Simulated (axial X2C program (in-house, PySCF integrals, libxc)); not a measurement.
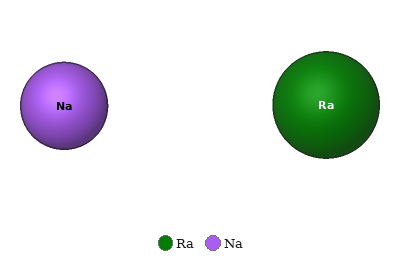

**Figure 1.** The molecule at the reference distance of 3.881 Å.

Relativistic diatomic calculation, with input and output: RaNa⁺

RaNa⁺, single determinant with Ω = 0. Computed at this level: BP86, two-component X2C with atomic mean-field Coulomb and Gaunt terms, Ra dyall-cv3z, Na dyall-cv3z (cores contracted) (axial X2C program (in-house, PySCF integrals, libxc)).

### The input
```
{"zs": [88, 11], "q": 1, "bas": ["dyall-cv3z", "dyall-cv3z"], "levels": ["PBE0", "HF", "BP86"], "cc": true, "r0": 3.56, "thr": -1.0, "nmax": 90, "npts": 10, "nst": 2, "ntry": 6}
```

The line is the task of a batch: nuclear charges, charge, bases, the levels to run, a first guess of the distance and further settings. This report covers BP86 with spin-orbit coupling. The log is that of the reference distance 3.881 Å.

Hardware: 1 thread of Intel Xeon (Emerald Rapids), 12 GiB of memory available, shared host.

The run was one of a batch that the task file lists, launched with:
```bash
python <driver script> task.json out
```

### Output
```
two-component X2C + atomic mean field  BP86
basis functions 251  fitting functions 1262  grid points 5090
iter        total energy     max residual
   1     -25164.825807988     2.79e-01
   2     -25164.829733804     6.87e-03
   3     -25164.826061165     6.93e-03
   4     -25164.830527322     1.51e-03
   5     -25164.830595774     4.70e-04
   6     -25164.830617471     7.60e-05
   7     -25164.830617992     1.10e-05
   8     -25164.830618008     9.72e-07
   9     -25164.830618008     9.40e-07
converged
one-electron -34458.83684108  Coulomb 9653.39576636  exact exchange 0.00000000  xc functional -465.34109760  nuclear repulsion 131.98751357  atomic mean-field constant -26.03595925
```

### The points of the curve

```
R (Å)    E (hartree)  dipole (D; origin at the first atom, positive when the second is positive)  highest filled (eV)  lowest empty (eV)
3.377  −25164.824521                                                                        5.54                −7.68              −6.08
3.532  −25164.827931                                                                        6.01                −7.60              −6.05
3.648  −25164.829482                                                                        6.38                −7.54              −6.03
3.765  −25164.830328                                                                        6.77                −7.49              −6.02
3.881  −25164.830618                                                                        7.18                −7.43              −6.01
4.017  −25164.830418                                                                        7.67                −7.37              −6.01
4.153  −25164.829752                                                                        8.18                −7.30              −6.01
4.327  −25164.828438                                                                        8.84                −7.23              −6.01
4.541  −25164.826374                                                                        9.68                −7.14              −6.02
4.851  −25164.822973                                                                       10.90                −7.02              −6.05
```

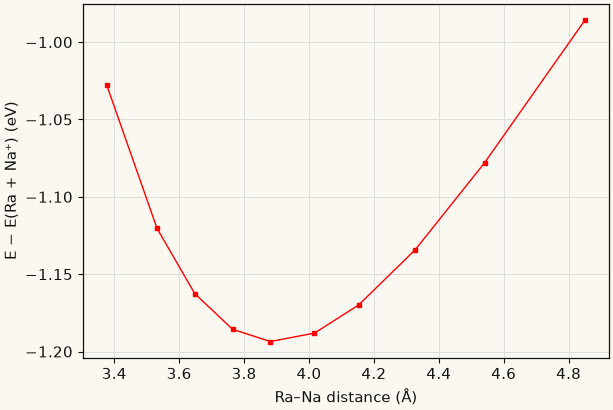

**Figure 2.** Energy at 10 bond lengths, for one set of occupations held fixed; the line joins the points. A polynomial of degree 6 through 9 points gives rₑ = 3.896 Å, ωₑ = 105.2 cm⁻¹, ωₑxₑ = 0.31 cm⁻¹ and Bₑ = 0.05323 cm⁻¹. The minimum lies 1.19 eV below Ra + Na⁺, each computed as one determinant at the same level.

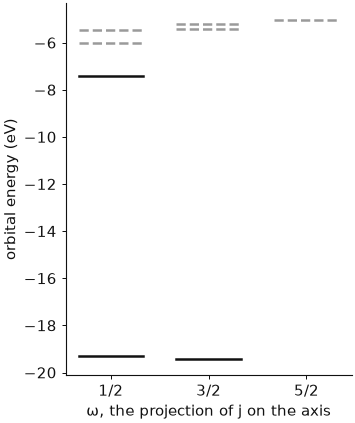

**Figure 3.** Orbital energies near the frontier at 3.88 Å, filled (solid) and empty (dashed); the Kramers partners at −ω are degenerate and not drawn. The highest filled spinor (1/2; 55 % Ra s, 29 % Na s) lies at −7.43 eV, the lowest empty one (1/2; 30 % Ra d, 27 % Na s) at −6.01 eV.

### Results in brief

| quantity | value |
| --- | --- |
| outcome | converged |
| bond length rₑ | 3.896 Å |
| ωₑ | 105.2 cm⁻¹ |
| energy at the minimum | −25164.83062 hartree |
| depth below the fragments | 1.19 eV |
| wall time | 4.9 s |
